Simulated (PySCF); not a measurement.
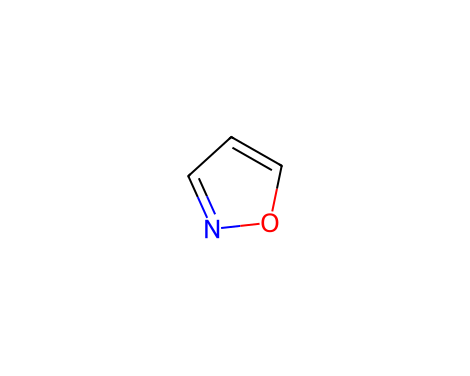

Figure drawn from computed geometries.

A structural formula.

Transcribe the drawing into SMILES.

Answer. c1cnoc1

Give the formula, hydrogens included.

Answer. C3H3NO.

An optimisation with PBE0-D3(BJ)/def2-SVP gave a structure of which point group?

Answer. Cs.

Timing: the PBE0-D3(BJ)/def2-SVP geometry optimisation behind this (8 atoms in its input) needed 17 s (wall time) on one thread of Arm Neoverse V2, with a peak memory of 0.36 GiB. The host was shared with other jobs, which can slow a run.
